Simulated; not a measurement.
# Atomic motion in the optical modes of Zn₃GaNO₃

Zn₃GaNO₃ (space group P3m1, No. 156). The arrows show how the atoms move in one of the vibrations at the zone centre; half a period later all arrows turn round. Modes computed with PBEsol by linear response (a plane-wave cutoff of 420 eV and 12 × 12 × 4 k-points), at the computed lattice constants.

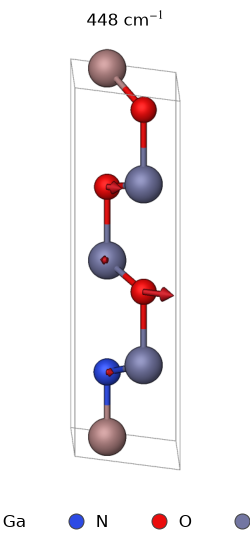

The mode at 448 cm⁻¹ is twofold, so the motion can also point elsewhere; in it only N, O and Zn atoms move.

This is a hypothetical crystal: its structure was drawn up for calculations, not measured.

Run time: 7.4 min on 4 threads of Arm Neoverse V1, shared host (DFPT phonons, PBEsol, Zn3GaNO3, 8 atoms, k-mesh 12×12×4, cutoff 420 eV).
